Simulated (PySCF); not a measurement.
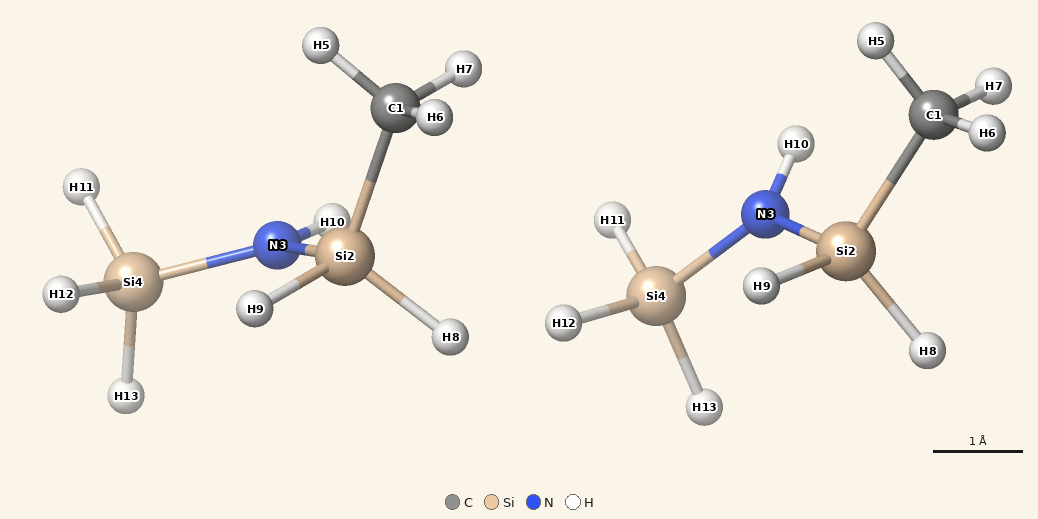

Two geometries of CH9NSi2, drawn at one scale. One is the start of a relaxation, the other its converged end. A ball-and-stick model, seen from a free direction.

Theory: PBE0-D3(BJ)/def2-SVP geometry optimisation, gas phase (PySCF 2.14.0, density-fitted response routines). 

Which geometry has the lower energy?

The left one is the relaxed one. The start comes from GFN2-xTB. H10 moves most after the best rigid fit: 1.18 Å. By element the largest moves are H 1.18 Å, N 0.55 Å, C 0.24 Å, Si 0.23 Å. Near-neighbour distances that change, for instance: Si4–H11 1.463 → 1.497 Å, Si4–H12 1.462 → 1.492 Å, Si2–H9 1.466 → 1.494 Å, Si2–H8 1.472 → 1.499 Å. Bond angles that change, for instance: C1–Si2–N3 107.1° → 112.4°, N3–Si4–H11 105.6° → 110.7°, H11–Si4–H13 110.6° → 106.9°. Among other motions, groups turn about Si2–N3 by about 50°, N3–Si4 by about 40°. Over 12 geometry steps the energy falls by 0.133 eV. The largest force component goes from 0.9 to 0.02 eV/Å.

Timing: the PBE0-D3(BJ)/def2-SVP geometry optimisation behind this (13 atoms in its input) needed 77 s (wall time) on one thread (processor not recorded).
